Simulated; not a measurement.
# Cr3As4: one candidate of a structure search, part 2 of 3

Aim: relax a trial structure of Cr3As4 and see where it ends.

DFT PBE, scalar-relativistic, plane waves, PAW.

## (4) Relaxation on the finer mesh

The end of the coarse run is made exact in the group found at a tolerance of 0.06 Å and reduced to its primitive cell.

Contents of input.yaml:

```yaml
crystal:
  lattice:
    - [5.1879999882, 0.0, 0.0]
    - [0.0, 5.1879999882, 0.0]
    - [0.0, 0.0, 5.2197056274]
  atoms:
    - { symbol: Cr, position: [0.5, 0.0, 0.5], spin: 3.72 }
    - { symbol: Cr, position: [0.0, 0.5, 0.5], spin: 3.72 }
    - { symbol: Cr, position: [0.5, 0.5, 0.0], spin: -3.55 }
    - { symbol: As, position: [0.0, 0.0, 0.0] }
    - { symbol: As, position: [0.0, 0.5, 0.0] }
    - { symbol: As, position: [0.5, 0.0, 0.0] }
    - { symbol: As, position: [0.0, 0.0, 0.5], spin: -0.15 }
basis:
  ecutwfc: 420
kpoints:
  mp_grid: { grid: [8, 8, 8] }
hamiltonian:
  xc: pbe
scf:
  occupations: { method: gaussian, width: 0.1 }
output:
  forces: true
  stress: true
  eigenvalues: true
  populations: true
  write_density: true
  write_potential: true
  elf: true
  volumetric_format: npy
magnetization:
  spin_polarized: true
relax:
  adjacent_minimum: "off"
  f_tol: 0.01
  max_steps: 80
  cell: { stress_tol: 0.05 }
```

The run is started by

```console
dft run input.yaml --threads 1 --pin off --max-ram 2560MiB --backend cpu --events-out ev --progress --plain --runs-dir out
```

Log:

```text
Warning: RAYON_NUM_THREADS=1 ignored (pool sized by the plan → 1); use --threads N
Engine: dft, x86_64-unknown-linux-gnu
Pseudopotentials: kind: paw
Pseudopotential: Cr, paw, valence charge 14, recommended cutoff 420 eV (normal), Cr.paw
Pseudopotential: As, paw, valence charge 15, recommended cutoff 420 eV (normal), As.paw
Functional definition: PBE
  parameter kappa = 0.804
  parameter beta = 0.06672455060314922
  exchange = pbe_x(kappa = kappa, mu = beta*pi^2/3)
  correlation = pbe_c(beta = beta)
Crystal: 7 atoms, lattice volume = 140.490 Å³
Basis set: ecut = 420 eV, 2777 PW (Γ), exchange–correlation on 72×72×72 points (8 copies of the dense FFT grid, shifted against one another)
Bands: 68, of which v1, the nominal top of the filled ones, is band 51 counted from 1 (50 counted from 0)
Symmetry: 16 space group operations
Space group: P4/mmm (ITA 123), of the structure as read, at distance tolerance 5.2e-5 Å
Magnetic group: BNS 123.339 (UNI 999), of the structure as read, at distance tolerance 5.2e-5 Å
k-points: 75 of 512
Non-local potential: Cr, projectors of the file, l = 0: 3, l = 1: 2, l = 2: 3, l = 3: 1
Non-local potential: As, projectors of the file, l = 0: 2, l = 1: 2, l = 2: 3, l = 3: 1
PAW form: soft (Blöchl's): semilocal exchange-correlation on the pseudo side does not see the compensation charge
PAW one-centre angular grid: Cr, 590 points (default); XC on 64 Gauss nodes
PAW one-centre angular grid: As, 590 points (default); XC on 64 Gauss nodes
Initial density: superposition of atomic densities (chi_scale 0.1, normalization cell)
Starting moments: Σ|m| = 11.14 μB on 4 of 7 sites
Initial wavefunctions: pseudopotential atomic-orbital guess
Functional: x = pbe(κ = 0.804, μ = 0.2195149727645171), c = pbe(β = 0.06672455060314922)
SCF iter   1: F=—  HF=-29554.955479 eV  |F-HF|=—  |Δ(HF+E_count)|=         —  Δρ=4.11e-2 (↑4.11e-2 ↓3.77e-2)  dr2=1.09e1  dr2_m=1.57e-1  M=3.627 μB ∫|m|=10.736 μB  β_m=0.30  ethr=3.10e-3  ⟨swp⟩=5.3  Hψ=33677  notcnv=0  defer=37
Mixer restart at iter 1: flushing history
preconditioner: auto → Kerker (q_TF=auto, 2.587 Å⁻¹)  [metal: Δε(μ)=0.006 eV  Ē_g=7.621 eV  σ=0.100 eV  W_gap=0.03  n_scr=32 (ndim 8)  ℏωp=19.3 eV  f_vac=0.013  D(μ)=6.84/eV (n_scr^D=80)]
spin=Collinear: Kerker preconditioning applied to the charge; magnetization (m = ρ↑ − ρ↓) channel mixes plain (no charge-response kernel on spin).
SCF iter   2: F=—  HF=-29554.863822 eV  |F-HF|=—  |Δ(HF+E_count)|=   9.17e-2  Δρ=2.33e-2 (↑2.07e-2 ↓2.33e-2)  dr2=3.19e0  dr2_m=1.80e-1  M=3.756 μB ∫|m|=11.077 μB  β_m=0.43  ethr=3.10e-3  ⟨swp⟩=2.3  Hψ=14083  notcnv=0  defer=1402
SCF iter   3: F=—  HF=-29554.973260 eV  |F-HF|=—  |Δ(HF+E_count)|=   1.09e-1  Δρ=1.37e-2 (↑1.36e-2 ↓1.37e-2)  dr2=4.93e-1  dr2_m=1.58e-1  M=3.876 μB ∫|m|=11.441 μB  β_m=0.71  ethr=3.10e-3  ⟨swp⟩=2.2  Hψ=13604  notcnv=0  defer=1349
SCF iter   4: F=—  HF=-29555.081695 eV  |F-HF|=—  |Δ(HF+E_count)|=   1.08e-1  Δρ=5.67e-3 (↑5.67e-3 ↓4.29e-3)  dr2=1.16e-1  dr2_m=1.29e-2  M=3.966 μB ∫|m|=11.802 μB  β_m=0.86  ethr=4.83e-4  ⟨swp⟩=2.1  Hψ=14648  notcnv=0  defer=1318
SCF iter   5: F=—  HF=-29555.104966 eV  |F-HF|=—  |Δ(HF+E_count)|=         —  Δρ=1.73e-3 (↑1.55e-3 ↓1.73e-3)  dr2=1.46e-2  dr2_m=2.04e-3  M=3.947 μB ∫|m|=11.897 μB  β_m=0.86  ethr=1.14e-4  ⟨swp⟩=2.0  Hψ=18291  notcnv=0  defer=1308
Mixer restart at iter 5: flushing history
SCF iter   6: F=—  HF=-29555.103220 eV  |F-HF|=—  |Δ(HF+E_count)|=   1.75e-3  Δρ=1.36e-3 (↑1.36e-3 ↓1.32e-3)  dr2=8.06e-3  dr2_m=7.99e-4  M=3.942 μB ∫|m|=11.868 μB  β_m=0.71  ethr=1.43e-5  ⟨swp⟩=2.0  Hψ=17981  notcnv=0  defer=1308
SCF iter   7: F=—  HF=-29555.101160 eV  |F-HF|=—  |Δ(HF+E_count)|=   2.06e-3  Δρ=4.99e-4 (↑4.00e-4 ↓4.99e-4)  dr2=3.47e-3  dr2_m=4.45e-5  M=3.941 μB ∫|m|=11.889 μB  β_m=0.86  ethr=7.90e-6  ⟨swp⟩=2.0  Hψ=17537  notcnv=0  defer=1308
SCF iter   8: F=—  HF=-29555.101219 eV  |F-HF|=—  |Δ(HF+E_count)|=   5.96e-5  Δρ=6.22e-4 (↑1.87e-4 ↓6.22e-4)  dr2=1.17e-3  dr2_m=1.15e-4  M=3.945 μB ∫|m|=11.884 μB  β_m=0.72  ethr=3.41e-6  ⟨swp⟩=2.0  Hψ=16634  notcnv=0  defer=1308
SCF iter   9: F=—  HF=-29555.100971 eV  |F-HF|=—  |Δ(HF+E_count)|=   2.49e-4  Δρ=1.48e-4 (↑1.18e-4 ↓1.48e-4)  dr2=1.67e-4  dr2_m=1.64e-6  M=3.942 μB ∫|m|=11.893 μB  β_m=0.77  ethr=1.14e-6  ⟨swp⟩=2.0  Hψ=16888  notcnv=0  defer=1308
SCF iter  10: F=—  HF=-29555.101011 eV  |F-HF|=—  |Δ(HF+E_count)|=   4.08e-5  Δρ=1.21e-4 (↑1.21e-4 ↓7.06e-5)  dr2=5.04e-5  dr2_m=2.79e-6  M=3.944 μB ∫|m|=11.893 μB  β_m=0.88  ethr=1.63e-7  ⟨swp⟩=2.0  Hψ=15868  notcnv=0  defer=1308
SCF iter  11: F=—  HF=-29555.100850 eV  |F-HF|=—  |Δ(HF+E_count)|=   1.62e-4  Δρ=1.15e-4 (↑1.15e-4 ↓3.70e-5)  dr2=2.02e-5  dr2_m=4.22e-6  M=3.943 μB ∫|m|=11.891 μB  β_m=0.69  ethr=4.94e-8  ⟨swp⟩=2.1  Hψ=17442  notcnv=0  defer=1308
SCF iter  12: F=—  HF=-29555.100847 eV  |F-HF|=—  |Δ(HF+E_count)|=   2.87e-6  Δρ=2.67e-5 (↑2.47e-5 ↓2.67e-5)  dr2=1.68e-6  dr2_m=4.44e-7  M=3.944 μB ∫|m|=11.892 μB  β_m=0.84  ethr=1.98e-8  ⟨swp⟩=2.0  Hψ=17222  notcnv=0  defer=1308
SCF iter  13: F=—  HF=-29555.100848 eV  |F-HF|=—  |Δ(HF+E_count)|=   1.48e-6  Δρ=1.00e-5 (↑1.00e-5 ↓6.12e-6)  dr2=4.45e-7  dr2_m=1.59e-8  M=3.944 μB ∫|m|=11.892 μB  β_m=0.89  ethr=1.64e-9  ⟨swp⟩=2.0  Hψ=15440  notcnv=0  defer=1308
SCF iter  14: F=—  HF=-29555.100848 eV  |F-HF|=—  |Δ(HF+E_count)|=   8.18e-8  Δρ=7.63e-6 (↑7.63e-6 ↓4.07e-6)  dr2=9.02e-8  dr2_m=2.27e-8  M=3.944 μB ∫|m|=11.892 μB  β_m=0.74  ethr=4.36e-10  ⟨swp⟩=2.0  Hψ=17204  notcnv=0  defer=1308
SCF iter  15: F=—  HF=-29555.100848 eV  |F-HF|=—  |Δ(HF+E_count)|=   3.57e-8  Δρ=2.84e-6 (↑2.84e-6 ↓2.34e-6)  dr2=1.72e-8  dr2_m=4.15e-9  M=3.944 μB ∫|m|=11.892 μB  β_m=0.87  ethr=8.84e-11  ⟨swp⟩=2.0  Hψ=15924  notcnv=0  defer=1308
SCF iter  16: F=-29555.100848 eV  HF=-29555.100848 eV  |F-HF|=9.71e-9  |Δ(HF+E_count)|=   2.16e-8  Δρ=1.78e-6 (↑1.78e-6 ↓1.06e-6)  dr2=1.17e-8  dr2_m=7.09e-10  M=3.944 μB ∫|m|=11.892 μB  ethr=1.69e-11  ⟨swp⟩=9.8  Hψ=63579  notcnv=0
SCF 1 converged in 16 iterations: F = -29555.100848 eV  dr2 = 1.17e-8
relax step   1: F+E_penalty+E_count = -29555.10084839 eV  Δ(F+E_penalty+E_count) = +0.000e0 eV  max|allowed force component| = 6.440e-29 eV/Å  Δτ_max = 0.0000 Å  P = +0.160 GPa  Ω = 140.490 Å³  (16 SCF iters, dr2 threshold 1.00e-7 eV, accepted)
[... 15 lines left out ...]
relax step   2: F+E_penalty+E_count = -29555.10105679 eV  Δ(F+E_penalty+E_count) = -2.084e-4 eV  max|allowed force component| = 7.748e-29 eV/Å  Δτ_max = 0.0000 Å  P = -0.012 GPa  Ω = 140.833 Å³  energy of the carried Pulay correction = -6.944e-5 eV  (7 SCF iters, dr2 threshold 2.60e-7 eV, accepted)
[... 12 lines left out ...]
relax step   3: F+E_penalty+E_count = -29555.10112894 eV  Δ(F+E_penalty+E_count) = -7.215e-5 eV  max|allowed force component| = 6.621e-29 eV/Å  Δτ_max = 0.0000 Å  P = -0.012 GPa  Ω = 140.833 Å³  stress off target by 4.04e-2 GPa  SCF on the basis re-selected at this cell (its energy is not comparable with the rows above)  (7 SCF iters)
basis re-selected at this cell: Δ(F+E_penalty+E_count) = -7.215e-5 eV, ΔP = +0.000 GPa vs the last step (what re-selecting the basis moved, of the pressure what is left beyond the Pulay correction that the steps carried, after the strain that the cell walked since its last selection, with what the two solves' SCF thresholds leave and, on support functions, any second-order correction that the steps lacked; it is no measure of the basis error at this ecutwfc). This SCF's stress stands 4.04e-2 GPa from its target on what of the cell is left free (relax.cell.stress_tol is 5.00e-2 GPa) and its largest allowed force component is 6.62e-29 eV/Å (relax.f_tol is 1.00e-2 eV/Å): within both
SCF converged after 7 iterations
Magnetization: 3.9511 μB (52.9756 up, 49.0244 down)
Absolute magnetization: 11.9072 μB (∫|ρ↑−ρ↓|, with the PAW one-centre terms)
Spin contamination: 3.9113 ħ² per cell (⟨S²⟩ above its minimum at these occupations)
Per-site moments (μB) at R_I (Å): [(3.3936610005676413, 1.0704374280843374), (3.393661000567642, 1.0704374280843374), (-3.286125568692443, 1.0704374280843374), (0.03770527078520593, 1.0704374280843374), (0.007460244962039077, 1.0704374280843374), (0.007460244962038688, 1.0704374280843374), (-0.15321146878075717, 1.0704374280843374)]
Free energy (F): -29555.101129 eV
Harris-Foulkes:  -29555.101129 eV  (|F-HF|=6.55e-11)
Internal energy: -29555.083984 eV  (E = F + TS)
E sigma→0 (E₀):  -29555.092556 eV
Entropy (-TS):   -0.017145 eV (-2.449 meV/atom)
Fermi energy:    10.763387 eV
--- Per-component energies (eV) ---
  E_band       = -1661.826808
  E_kinetic    = 1437.459524
  E_local      = -12160.873811  (includes V_loc(G=0)·N_el)
  E_nonlocal   = -2425.716302
  E_hartree    = 6071.603545
  E_xc         = -729.859331
  E_vxc        = -843.239422  (∫ρ·V_xc dr)
  E_paw        = -10941.441271  (= ΣΔE_a)
  E_vpaw       = 187.334748  (= ΣTr[D̂ρ^β])
  E_aug_tail   = 0.001095  (compensation charges beyond the density's cutoff)
  E_ewald      = -10806.257433
  E_smearing   = -0.017145  (= −TS)
  E_closure    = 0.000000  (closes the sum)
  Σ components = -29555.101129   (vs F -29555.101129, Δ=0.00e0)
--- Forces (eV/Å), atoms counted from 1 ---
  atom   1  Cr     0.00000000    -0.00000000     0.00000000
  atom   2  Cr     0.00000000    -0.00000000     0.00000000
  atom   3  Cr     0.00000000     0.00000000     0.00000000
  atom   4  As    -0.00000000     0.00000000     0.00000000
  atom   5  As     0.00000000     0.00000000     0.00000000
  atom   6  As     0.00000000     0.00000000     0.00000000
  atom   7  As    -0.00000000     0.00000000     0.00000000
  max |Σ_I F_I| component: 1.55e-28 eV/Å
--- Stress (GPa, compression-positive) ---
       -0.038139       0.000000       0.000000
        0.000000      -0.038139       0.000000
        0.000000       0.000000       0.040441
  P = ⅓ Tr σ = -0.0119 GPa (-0.119 kbar)
--- Band table (eV; the first three rows and the last of 150) ---
  k-point 0 ↑: bands = ["-61.7781", "-61.7773", "-58.2821", "-33.1776", "-33.1776", "-33.1697", "-33.1697", "-33.1369", "-33.1355", "-29.8581", "-29.8581", "-29.4070", "-25.4936", "-25.4874", "-25.4755", "-25.4755", "-25.4708", "-24.5820", "-24.5714", "-24.5591", "-24.5396", "-24.5346", "-24.5284", "-24.5284", "-24.5186", "-24.5186", "-24.4430", "-24.4429", "-24.4405", "-24.4252", "-24.4252", "-24.4239", "-3.2740", "0.4160", "0.4409", "3.0297", "4.8970", "4.8970", "4.9195", "8.6439", "8.8969", "8.9982", "8.9982", "9.3925", "9.4138", "9.4138", "9.5896", "9.5896", "9.6154", "9.6154", "9.6462", "9.8261", "10.1728", "10.2804", "10.3779", "11.8877", "11.9731", "12.5036", "12.8276", "12.8276", "14.0001", "14.0101", "15.1249", "16.4774", "16.4774", "16.7836", "16.7836", "17.1037"]
[... 3 lines left out ...]
--- Relaxed structure (2 steps of the walk, 2 accepted, 1 SCFs on fresh bases) ---
  F+E_penalty+E_count = -29555.10112894 eV   max|allowed force component| = 6.621e-29 eV/Å   (the final SCF, on the basis selected at the relaxed cell)
  cell:  # Å, volume = 140.8331 Å³
    - [5.189999651318, 0.0, 0.0]
    - [0.0, 5.189999651318, 0.0]
    - [0.0, 0.0, 5.228416350204599]
  atoms:
    - { symbol: Cr, position: [0.5, 5.178959592448179e-38, 0.5] }
    - { symbol: Cr, position: [-5.541486763919553e-37, 0.5, 0.5] }
    - { symbol: Cr, position: [0.5, 0.5, 0.0] }
    - { symbol: As, position: [-4.091378078034063e-37, 5.178959592448179e-38, 0.0] }
    - { symbol: As, position: [6.4219098946357424e-37, 0.5, 0.0] }
    - { symbol: As, position: [0.5, -2.0715838369792718e-38, 0.0] }
    - { symbol: As, position: [3.1591653513933892e-37, -2.0715838369792718e-38, 0.5] }
--- Löwdin populations: 7 sites ---
  site symbol       q [e]    m [muB]
     0     Cr     13.4488     3.9757
     1     Cr     13.4488     3.9757
     2     Cr     13.4860    -3.8421
     3     As     14.7688     0.0671
     4     As     15.4822     0.0064
     5     As     15.4822     0.0064
     6     As     15.4804    -0.2837
  spilling = 0.003949 (of n_electrons = 102.000000)
```

It took 4.1 min on 1 thread of Intel Xeon at 2.80GHz (Skylake/Cascade Lake), shared host; peak memory 1.2 GiB.

Relaxation path:

```
step  energy from step 1 (eV/cell)  largest force component (eV/Å)  pressure (GPa)  volume (Å³)
   1                        0.0000                          0.0000            0.16       140.49
   2                       -0.0002                          0.0000           -0.01       140.83
   3                       -0.0003                          0.0000           -0.01       140.83
```

Step 1 is the start. Step 3 repeats the geometry before it on a plane-wave basis chosen anew for that cell, so its energy need not be comparable with the rows above.

|  | before | after | change |
| --- | --- | --- | --- |
| a (Å) | 5.188 | 5.190 | 0.0 % |
| b (Å) | 5.188 | 5.190 | 0.0 % |
| c (Å) | 5.220 | 5.228 | +0.2 % |
| volume (Å³/atom) | 20.07 | 20.12 | +0.2 % |
| shortest distance (Å) | 2.594 | 2.595 | 0.0 % |
| space group (0.01 Å) | P4/mmm | P4/mmm | same |

Forces and stress were held to the start's 16 operations: a distortion of lower symmetry was not tested.

Site by site:

```tsv
atom	moment in the atom's sphere (μB)	Löwdin electrons
Cr1	3.39	13.45
Cr2	3.39	13.45
Cr3	-3.29	13.49
As4	0.04	14.77
As5	0.01	15.48
As6	0.01	15.48
As7	-0.15	15.48
```

The Löwdin counts miss 0.40 of the 102 electrons, which the atomic orbitals do not span, so they are no charges.

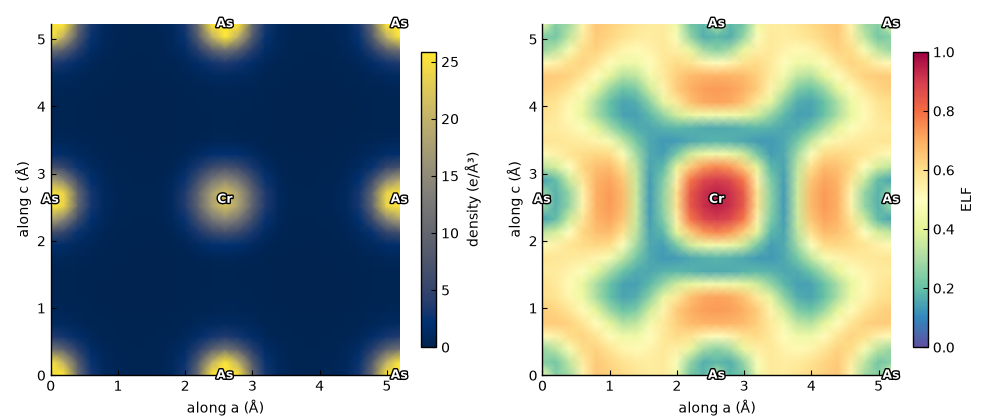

Density (left) and ELF (right) in a lattice plane of the grid's cell (edges 5.19 and 5.23 Å, at 0.000 of the third edge), which holds Cr and As. Only atoms in the plane are labelled; the density scale stops at 25.86 e/Å³. Both are smooth fields of the valence electrons: close to the nuclei they are not physical.

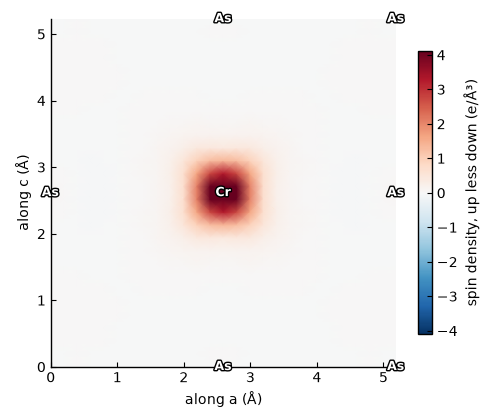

Spin density in a lattice plane of the grid's cell (edges 5.19 and 5.23 Å, at 0.000 of the third edge), which holds Cr and As.

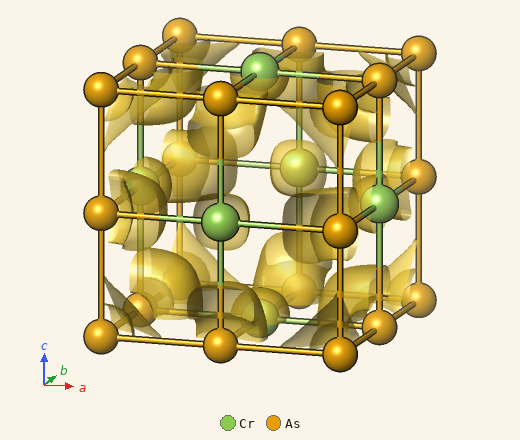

Surface of ELF = 0.59, drawn in one cell.

The highest ELF values outside the cores: 0.74 on the As–Cr line, 1.0 Å from As; 0.65 in the shell around As, 0.8 Å from As.

(Continued in part 3 of 3.)
